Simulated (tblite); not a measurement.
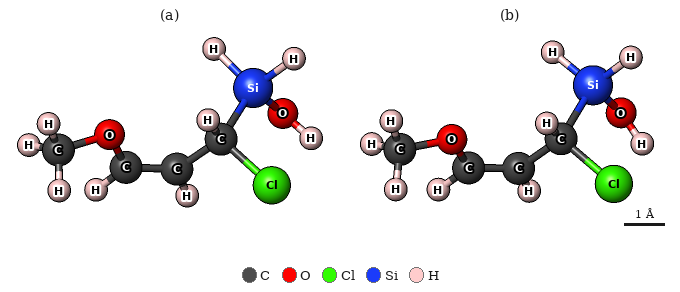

The structure of C4H9ClO2Si before (left) and after (right) a relaxation, at one scale.

Style: ball-and-stick. Shown from a free direction.

Method: GFN2-xTB geometry optimisation, gas phase in tblite. 

**Describe what moved and what it gained.**

The largest move after the best rigid fit is that of an H atom, 0.26 Å. Largest moves by element: H 0.26 Å, O 0.15 Å, Cl 0.07 Å, Si 0.07 Å, C 0.07 Å. Near-neighbour distances that change, for instance: O–Si 1.671 → 1.619 Å, C–Si 1.880 → 1.923 Å, C–O 1.438 → 1.407 Å, C–H 1.109 → 1.078 Å. Bond angles that change, for instance: H–Si–H 107.4° → 115.3°, Si–O–H 115.0° → 120.7°, O–Si–H 106.8° → 111.8°. Over 60 geometry steps the energy falls by 20.2 kJ/mol.

Run time: the GFN2-xTB geometry optimisation behind this (17 atoms in its input) took 0.5 s on one thread of Arm Neoverse V1, with a peak memory of 0.18 GiB. The host was shared with other jobs.
